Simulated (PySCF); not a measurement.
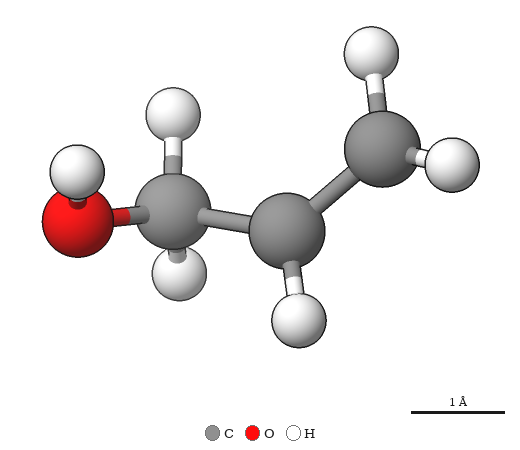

Starting structure of C₃H₆O. Style: ball-and-stick. Shown at a tilt.

The start comes from MMFF94s. Its atoms were then displaced at random by about 0.03 Å.

Computed with PBE0-D3(BJ)/def2-SVP geometry optimisation, gas phase in PySCF 2.14.0, density-fitted response routines.

```xyz
10

C     1.6014   -0.1077    0.1278
C     0.2899   -0.5670    0.0916
C    -0.9470    0.1000   -0.5342
O    -1.7500    0.3162    0.5017
H     1.7500    0.9179   -0.3547
H     2.3525   -0.5571    0.5644
H     0.1668   -1.5365    0.5464
H    -1.2783   -0.5184   -1.2931
H    -0.6519    1.0905   -0.9025
H    -1.4089    0.7854    1.2570
```

**Predict the outcome.**

After 10 geometry steps the energy has fallen by 105.6 kJ/mol. The atom that moves furthest after the best rigid fit is O4 (0.15 Å). By element the largest moves are O 0.15 Å, H 0.13 Å, C 0.12 Å. Near-neighbour distances that change, for instance: C1–H6 0.978 → 1.093 Å, C3–O4 1.328 → 1.404 Å, C3–H8 1.034 → 1.103 Å, C1–C2 1.390 → 1.333 Å. Bond angles that change, for instance: O4–C3–H8 118.4° → 105.9°, C3–O4–H10 118.8° → 107.4°, C2–C3–O4 103.8° → 112.3°. Cost: 23 s on 1 thread of Arm Neoverse V1, with other jobs on the host.

The structure at the end:

```xyz
10

C     1.5792   -0.0654    0.0769
C     0.3392   -0.5546    0.1140
C    -0.8665    0.1277   -0.4538
O    -1.8957    0.2666    0.4912
H     1.7960    0.8980   -0.3976
H     2.4254   -0.6070    0.5085
H     0.1416   -1.5169    0.6032
H    -1.2863   -0.4833   -1.2711
H    -0.5706    1.0975   -0.9033
H    -1.5377    0.7606    1.2365
```

After the run, drawn alike:

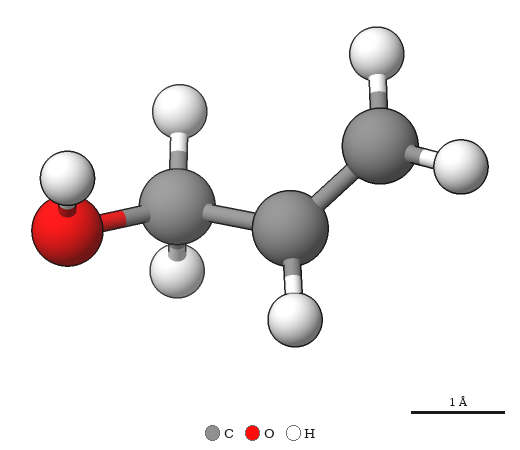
